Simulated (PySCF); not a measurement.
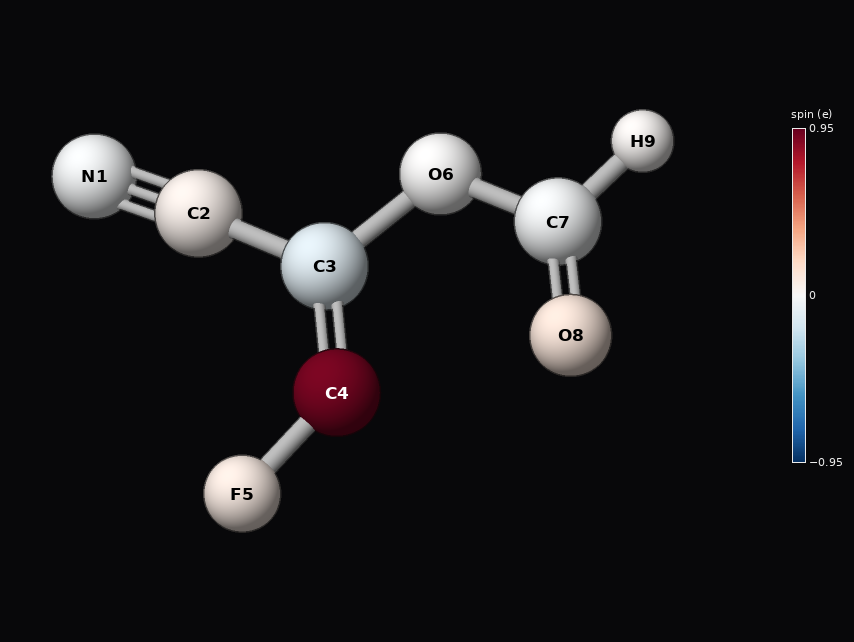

Atoms are coloured by their Mulliken spin populations. The species is neutral and a spin doublet. The computed structure is the end point of a GFN2-xTB optimisation. No frequency run is at hand to confirm it as a minimum. Properties computed with UKS B3LYP, pcH-1 on C F H N O, non-relativistic (PySCF 2.14.0).

Give the Mulliken spin populations atom by atom.

```json
{"atom": "N1", "value (e)": "−0.02"}
{"atom": "C2", "value (e)": "0.05"}
{"atom": "C3", "value (e)": "−0.11"}
{"atom": "C4", "value (e)": "0.90"}
{"atom": "F5", "value (e)": "0.07"}
{"atom": "O6", "value (e)": "0.00"}
{"atom": "C7", "value (e)": "−0.02"}
{"atom": "O8", "value (e)": "0.10"}
{"atom": "H9", "value (e)": "0.02"}
```

Mulliken values depend strongly on the basis set.

The PySCF run behind this (9 atoms in its input) needed 18 s on one thread of AMD EPYC 9B45, with a peak memory of 0.73 GiB. The host was shared with other jobs.
